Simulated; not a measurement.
# Structure: 2H-WTe₂ bilayer, 3R (AB)

2H-WTe₂ bilayer, 3R (AB); a = 3.509 Å in the plane. This is the relaxed structure, by PBE with D3(BJ) dispersion.

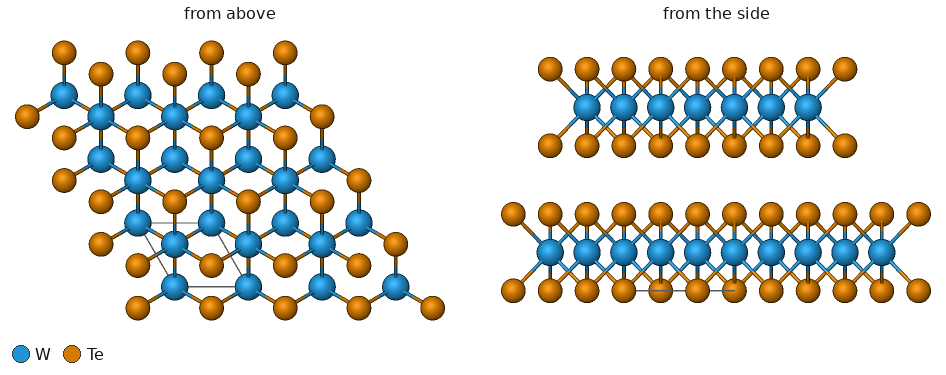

Two layers lie on one another. The gap between them, from the highest nuclei of one to the lowest of the next, measures 3.26 Å, and no bonds cross it. The closest atoms on its two sides are 3.84 Å apart. Around each W lie six Te, at the corners of a trigonal prism, 2.72–2.73 Å away. Seen from above, the lower neighbours of W hide right under the upper ones, as in any trigonal prism that stands upright.

Run time: 80 s on 4 threads of AMD EPYC 9R14 (Zen 4), shared host (cell relaxation, PBE-D3(BJ), Te2W, 6 atoms, k-mesh 12×12×1, cutoff 420 eV).
